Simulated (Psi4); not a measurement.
# C2H6AlN (SMILES CC#[N+][AlH3-]) at HF/STO-3G

What is the energy change on altering one bond length of C2H6AlN at HF/STO-3G? 

The results are computed with Psi4 1.11.

5 further runs of the same task are left out: 4 that didn't finish, 1 set aside as unsound or not needed.

**1. The system as given**

The species is C2H6AlN (10 atoms), meant as a singlet with charge 0. As SMILES, `CC#[N+][AlH3-]`. Geometry: relaxed at PBE0-D4/def2-TZVP.

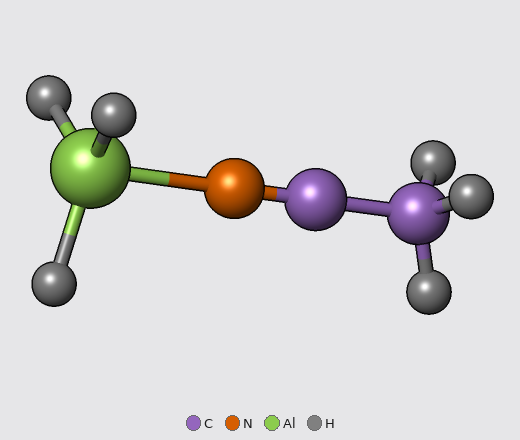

Viewed from a chosen angle; carbon purple, nitrogen orange, aluminium green, hydrogen grey.

**2. Energy and gradient at HF/STO-3G**

calc.in

```
memory 2200 mb

molecule {
  C     -0.999500     1.544300    -1.216600
  C     -0.344500     0.533500    -0.424400
  N      0.175300    -0.267700     0.204000
  Al     1.099600    -1.682300     1.317900
  H     -1.498900     2.258500    -0.560000
  H     -1.738400     1.077100    -1.869700
  H     -0.261100     2.069000    -1.825000
  H      0.538100    -2.991100     0.588600
  H      0.491000    -1.317100     2.752000
  H      2.621300    -1.275300     1.036200
  units angstrom
  symmetry c1
}

set basis STO-3G
set puream true
set e_convergence 1e-09
set d_convergence 1e-08
set scf_type pk

gradient("hf")
```

The run is started by

```bash
psi4 calc.in calc.out -n 1
```

calc.out, cut to the lines that bear on the results:

```text
[...]
  Running in c1 symmetry.
[...]
  Nuclear repulsion =  131.584283528494694
[...]
  Multiplicity = 1
[...]
  Nalpha       = 19
  Nbeta        = 19
[...]
    Number of basis functions: 30
[...]
   @RHF iter   1:  -370.93493748975067   -3.39516e+00   1.14850e-02 ADIIS/DIIS
[...]
   @RHF iter  10:  -371.01892772202876   -7.38964e-13   2.42103e-09 DIIS
[...]
    Orbital Energies [Eh]
    ---------------------
    Doubly Occupied:
       1A    -57.726582     2A    -15.452854     3A    -11.178038
       4A    -11.160121     5A     -4.649580     6A     -2.878834
       7A     -2.877821     8A     -2.877821     9A     -1.258324
      10A     -1.045934    11A     -0.715839    12A     -0.643676
      13A     -0.643650    14A     -0.627456    15A     -0.494734
      16A     -0.494728    17A     -0.405269    18A     -0.277489
      19A     -0.277458
[...]
  @RHF Final Energy:  -371.01892772202876
   => Energetics <=
    Nuclear Repulsion Energy =            131.5842835284946943
    One-Electron Energy =                -773.8340021047251867
    Two-Electron Energy =                 271.2307908542017572
    Total Energy =                       -371.0189277220287636
[...]
 Multipole Moments:
 ------------------------------------------------------------------------------------
     Multipole            Electronic (a.u.)      Nuclear  (a.u.)        Total (a.u.)
 ------------------------------------------------------------------------------------
 L = 1.  Multiply by 2.5417464519 to convert [e a0] to [Debye]
 Dipole X            :          0.6316471           -1.9450842           -1.3134371
 Dipole Y            :         -0.9878146            3.0049627            2.0171481
 Dipole Z            :          0.7687449           -2.3539534           -1.5852085
 Magnitude           :                                                    2.8821675
[...]
  -Total Gradient:
     Atom            X                  Y                   Z
    ------   -----------------  -----------------  -----------------
       1        0.017958919488    -0.027628176276     0.021764849532
       2       -0.007911474630     0.012210189570    -0.009579399349
       3       -0.010869100353     0.016696405080    -0.013118565530
       4       -0.011552686264     0.017604948039    -0.013888627136
       5       -0.000465477720     0.000619284822     0.001697795488
       6       -0.000946005502    -0.001526817052    -0.000704859073
       7        0.001779754836     0.000285717655    -0.000594622853
       8       -0.016725253172    -0.040594883705    -0.021773758912
       9       -0.018171958495     0.010527815920     0.044304768374
      10        0.046903281811     0.011805515946    -0.008107580542
[...]
```

Run time: 1.6 s. Hardware: 1 thread of Intel Xeon 6975P-C (Granite Rapids), shared host; peak memory 0.18 GiB.

**3. The distorted shape: the energy at HF/STO-3G**

c2h6aln_ase.py

```python
import numpy as np
from ase.calculators.psi4 import Psi4
from ase import Atoms

mol = Atoms(['C', 'C', 'N', 'Al', 'H', 'H', 'H', 'H', 'H', 'H'], positions=[
    [-1.110281, 1.465580, -1.125322],
    [-0.455281, 0.454780, -0.333122],
    [0.064519, -0.346420, 0.295278],
    [0.988819, -1.761020, 1.409178],
    [-1.609681, 2.179780, -0.468722],
    [-1.849181, 0.998380, -1.778422],
    [-0.261100, 2.069000, -1.825000],
    [0.427319, -3.069820, 0.679878],
    [0.380219, -1.395820, 2.843278],
    [2.510519, -1.354020, 1.127478],
])
calc = Psi4(atoms=mol, method='hf', basis='STO-3G', memory='2200MB', num_threads=1, charge=0, multiplicity=1, label='c2h6aln')
calc.psi4.set_options({'puream': True, 'e_convergence': 1e-09, 'd_convergence': 1e-08, 'scf_type': 'pk'})
mol.calc = calc

print(f'energy: {mol.get_potential_energy():.6f} eV')
```

The run is started by

```bash
python c2h6aln_ase.py
```

c2h6aln.dat, cut to the lines that bear on the results:

```text
[...]
  Running in c1 symmetry.
[...]
  Nuclear repulsion =  131.009592753373170
[...]
  Multiplicity = 1
[...]
  Nalpha       = 19
  Nbeta        = 19
[...]
    Number of basis functions: 30
[...]
   @RHF iter   1:  -370.91608418818225   -3.48182e+00   1.15192e-02 ADIIS/DIIS
[...]
   @RHF iter  11:  -371.00074493769426   -6.82121e-13   4.55031e-09 DIIS
[...]
    Orbital Energies [Eh]
    ---------------------
    Doubly Occupied:
       1A    -57.726251     2A    -15.451550     3A    -11.176389
       4A    -11.160951     5A     -4.649244     6A     -2.878498
       7A     -2.877489     8A     -2.877488     9A     -1.257029
      10A     -1.031571    11A     -0.708699    12A     -0.640515
      13A     -0.627125    14A     -0.606455    15A     -0.493384
      16A     -0.484270    17A     -0.404906    18A     -0.277191
      19A     -0.277153
[...]
  @RHF Final Energy:  -371.00074493769426
   => Energetics <=
    Nuclear Repulsion Energy =            131.0095927533731697
    One-Electron Energy =                -772.8083541151152076
    Two-Electron Energy =                 270.7980164240477166
    Total Energy =                       -371.0007449376942645
[...]
 Multipole Moments:
 ------------------------------------------------------------------------------------
     Multipole            Electronic (a.u.)      Nuclear  (a.u.)        Total (a.u.)
 ------------------------------------------------------------------------------------
 L = 1.  Multiply by 2.5417464519 to convert [e a0] to [Debye]
 Dipole X            :          0.5514669           -1.8486092           -1.2971423
 Dipole Y            :         -1.0386200            3.0735170            2.0348970
 Dipole Z            :          0.8292945           -2.4334439           -1.6041494
 Magnitude           :                                                    2.8977024
[...]
```

The script printed:

```text
energy: -10095.444486 eV
```

Wall time 1.4 s (1 thread of Intel Xeon 6975P-C (Granite Rapids), shared host); peak memory 0.19 GiB.

**4. Results**

Level: HF/STO-3G.

```
                                                         quantity          value
                                        first shape: total energy  -371.01893 Eh
                                       first shape: dipole moment         7.33 D
                                         first shape: HOMO energy       -7.55 eV
                                         first shape: LUMO energy        7.46 eV
                                       first shape: HOMO–LUMO gap       15.01 eV
                            first shape: largest force on an atom     2.522 eV/Å
                                    distorted shape: total energy  -371.00074 Eh
                                   distorted shape: dipole moment         7.37 D
                                     distorted shape: HOMO energy       -7.54 eV
                                     distorted shape: LUMO energy        7.21 eV
                                   distorted shape: HOMO–LUMO gap       14.76 eV
energy change with the C1–H7 bond stretched from 1.091 to 1.255 Å       0.495 eV
```

**Reading.** With the C1–H7 bond stretched from 1.091 to 1.255 Å the energy rises by 0.49 eV (47.7 kJ/mol). The first shape isn't relaxed at this level, so the change isn't measured from a minimum. The minimal basis adds a large error of its own. The largest force (first shape) is 2.52 eV/Å: the shape isn't a stationary point for this species at this level.
